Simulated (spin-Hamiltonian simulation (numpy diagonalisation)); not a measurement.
# EPR of VO²⁺ as the crystal turns

Each point is a computed resonance of the vanadyl ion VO²⁺ at 9.4 GHz for one direction of the field in the zx plane. Spin S = 1/2; g = 1.9795, 1.9870 and 1.9350 along x, y and z; A(⁵¹V) = −209, −193 and −485 MHz along x, y and z.

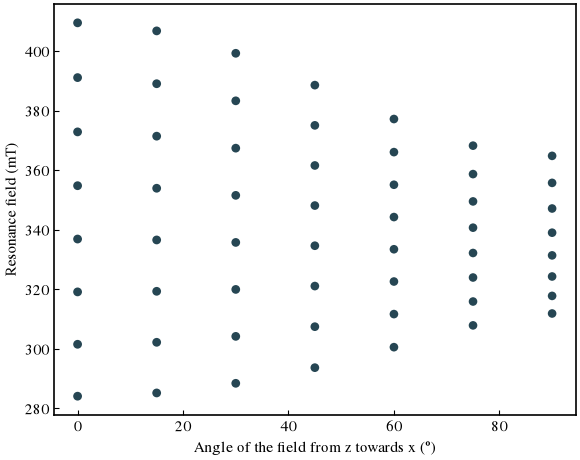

The ⁵¹V nucleus, with spin 7/2, splits the resonance into eight. With the field along z the lines run from 284.1 to 409.5 mT, so |A| = g μ_B ΔB/h = 485 MHz for a mean step of 17.91 mT. With the field along x the lines run from 311.9 to 364.8 mT, so |A| = g μ_B ΔB/h = 209 MHz for a mean step of 7.56 mT.
